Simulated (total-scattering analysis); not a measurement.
# G(r) of liquid CaSiO₃

Liquid CaSiO₃ at 2200 K, in a periodic box of 70 atoms; ab initio molecular dynamics, DFT, PBE, plane waves, PAW, Langevin thermostat, no spin, fixed volume, run in the unnamed code. The density is 2.35 g/cm³, the mean pressure −1.1 GPa. All curves are averages over 0.6 ps. That is long enough for bond lengths and angles, too short for slow changes of the network. It starts from the last frame of a classical run.

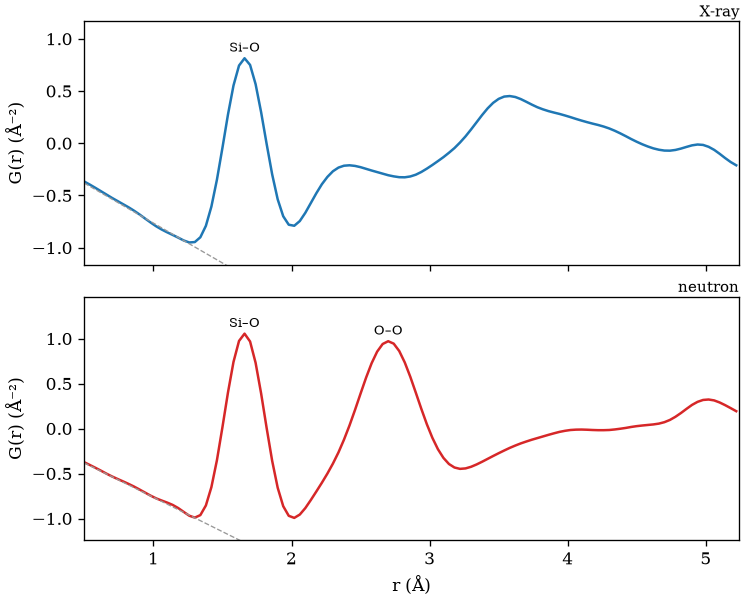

In the X-ray curve the peak at 1.66 Å comes mainly from Si–O pairs. In the neutron curve the peak at 1.66 Å comes mainly from Si–O pairs and that at 2.70 Å from O–O pairs. X-rays bring out Ca–Si (17 % of their weight at Q = 0, 6 % for neutrons), neutrons O–O (44 % against 17 %). The dashed line is −4πρ₀r, with 0.0608 atoms per Å³; G(r) runs along it at small r, where there are no pairs. The curves include the broadening of a measurement up to Q = 20 Å⁻¹ with a Lorch window.

Unless a measurement is named, the values are calculated.

Run time: 62 min on 4 threads of Arm Neoverse V2, shared host (unnamed code, dynamics of 564 steps, PBE, CaSiO3, 70 atoms, k-mesh 1×1×1, cutoff 420 eV).
